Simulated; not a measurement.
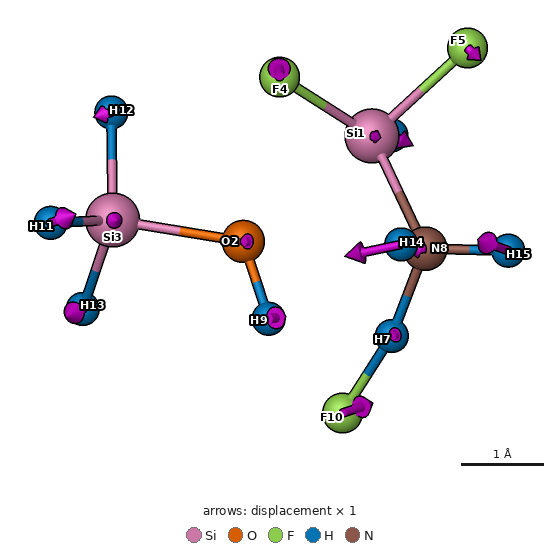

A constrained relaxation of Si2NH8OF3. The starting structure is drawn; purple arrows show the displacements, at their true length. The two geometries are superimposed by the best rigid fit.

A ball-and-stick model, seen at a tilt.

The reaction that was planned forms Si1–N8, H7–F10, O2–H9 and breaks Si1–O2, H7–N8, H9–F10 (atoms numbered from 1 in input order).

All numbers below come from RKS PBE0-D4/def2-SVP.

The input:
```yaml
crystal:
  periodic: [false, false, false]
  atoms:
    - {symbol: Si, position_ang: [-0.662100, -0.078700, 1.215100]}
    - {symbol: O, position_ang: [0.040800, -0.468200, -0.726300]}
    - {symbol: Si, position_ang: [0.752000, -1.789900, -1.416400]}
    - {symbol: F, position_ang: [0.653000, -0.872300, 1.661900]}
    - {symbol: F, position_ang: [-1.193900, 0.136200, 2.745800]}
    - {symbol: H, position_ang: [-1.901600, -0.542900, 0.658600]}
    - {symbol: H, position_ang: [-0.129900, 1.895700, -0.251500]}
    - {symbol: N, position_ang: [-0.183800, 1.637500, 0.928300]}
    - {symbol: H, position_ang: [0.033800, 0.388200, -1.242700]}
    - {symbol: F, position_ang: [-0.043400, 1.908300, -1.472500]}
    - {symbol: H, position_ang: [2.193600, -1.705000, -1.194300]}
    - {symbol: H, position_ang: [0.139600, -2.921800, -0.731500]}
    - {symbol: H, position_ang: [0.393400, -1.709300, -2.829800]}
    - {symbol: H, position_ang: [0.743000, 1.838800, 1.294000]}
    - {symbol: H, position_ang: [-0.834400, 2.283300, 1.361300]}
basis:
  gaussian: {orbitals: def2-SVP}
hamiltonian: {xc: pbe0, dispersion: d4}
relax: {f_tol: 0.04, max_steps: 150, escape_saddle: false, constraints: [{distance: [0, 7]}, {distance: [6, 9]}, {distance: [1, 8]}, {distance: [0, 1]}, {distance: [6, 7]}, {distance: [8, 9]}]}
```

Run as
```bash
dft run in.yaml --threads 4 --pin off --events-out ev --progress --plain --max-ram 66560MiB --backend cpu
```

Question: What did the optimiser do to the structure, and how much energy did it gain?

Answer: The largest moves after the best rigid fit, 0.75 Å, are those of H14 and H15. By element the largest moves are H 0.75 Å, F 0.62 Å, N 0.26 Å, Si 0.22 Å, O 0.20 Å. Some distances before and after: O2–Si3 1.652 → 1.692 Å, Si1–H6 1.436 → 1.467 Å, Si3–H11 1.461 → 1.491 Å, Si1–F4 1.600 → 1.628 Å. Bond angles that change, for instance: F4–Si1–H6 131.1° → 121.6°, H7–N8–H15 108.0° → 114.8°, F4–Si1–N8 107.4° → 112.2°. Among other motions, groups turn about Si1–N8 by about 25°. The energy falls by 5.98 kcal/mol in 9 accepted moves (10 points after the start). Largest force component left free by the constraints: 0.86 eV/Å at the start, 0.023 eV/Å at the end. The line search rejected the trial step at point 7 of the run, counted from 0. The run took roughly 2.1 core-minutes on a shared host.

Hardware used: 4 threads of AMD EPYC 7R13. The machine was shared, and the program was a development build.
